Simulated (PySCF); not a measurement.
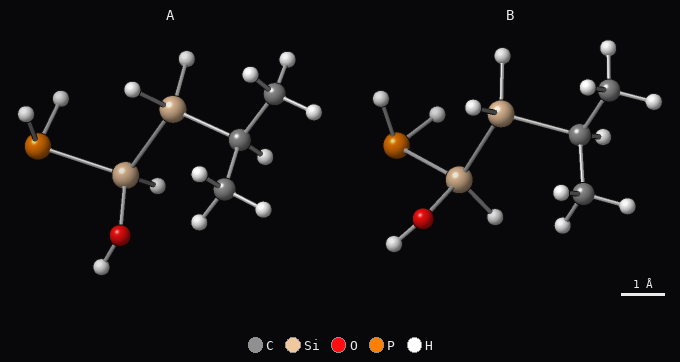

Two geometries of C₃H₁₃OPSi₂, drawn at one scale. One is the start of a relaxation, the other its converged end. Style: ball-and-stick. Shown from a free direction.

All numbers below come from PySCF, PBE0-D3(BJ)/def2-SVP geometry optimisation, gas phase. 

### Which of the two is the end point?

Structure A is the relaxed one. The start comes from GFN2-xTB. Its atoms were then displaced at random by about 0.01 Å. The energy falls by 0.375 eV in 17 geometry steps. The largest move after the best rigid fit is that of an H atom, 1.38 Å. Largest moves by element: H 1.38 Å, O 1.05 Å, P 0.71 Å, C 0.57 Å, Si 0.45 Å. Among the contacts that change: C–Si 1.952 → 1.901 Å, O–Si 1.636 → 1.680 Å, H–P 1.387 → 1.430 Å, Si–Si 2.303 → 2.340 Å. Among the angles between lasting bonds that change: Si–Si–H 119.3° → 111.4°, Si–Si–H 113.5° → 107.0°, Si–Si–H 114.5° → 108.3°. Among other motions, groups turn about Si–Si by about 50°.

The PBE0-D3(BJ)/def2-SVP geometry optimisation behind this (20 atoms in its input) took 12 min (wall time) on one thread of Intel Xeon at 2.5 GHz, with a peak memory of 0.76 GiB. The host was shared with other jobs, which can slow a run.
